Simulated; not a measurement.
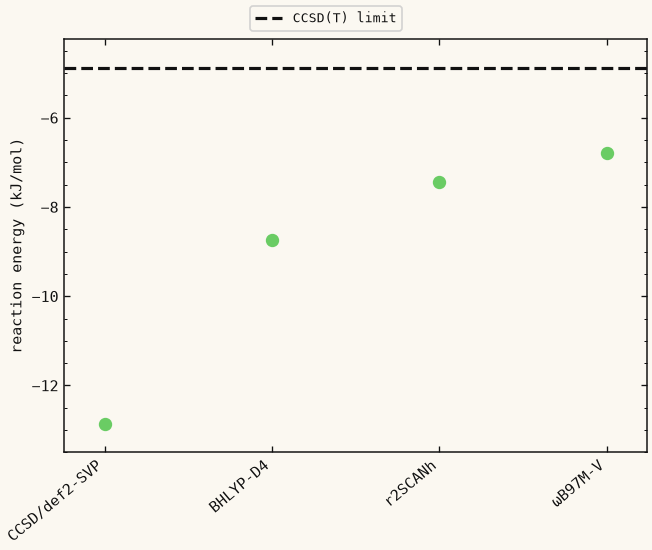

Electronic reaction energy of CH₅Cl₂GeN ([CH3][Ge]([NH2])([Cl])[Cl]) + H₂ ([H][H]) → CH₄Cl₂Ge ([CH3][GeH]([Cl])[Cl]) + NH₃ (N) (SMILES in brackets) at several levels (functionals in def2-TZVPP unless a basis is named), isolated molecules at PBE0-D4 triple-zeta geometries, minima by their frequencies, no zero-point or thermal terms. The line is frozen-core CCSD(T) at the basis limit (MP2 extrapolated from triple and quadruple zeta, plus CCSD(T) less MP2 in a smaller set). No dispersion term is added to r2SCANh. The distance of CCSD/def2-SVP to the limit includes basis error.

### Which level comes closest to the line (CCSD(T) limit), and which misses most?

Closest ωB97M-V (−6.8 kJ/mol), against −4.9 kJ/mol; farthest CCSD/def2-SVP (−12.9 kJ/mol).

### What range do the values span, the line included?

From −12.9 kJ/mol (CCSD/def2-SVP) to −4.9 kJ/mol (CCSD(T) limit).

Note: no scalar relativity up to krypton; outer-core shells are correlated without core-valence functions, which makes the correlated values less sure.
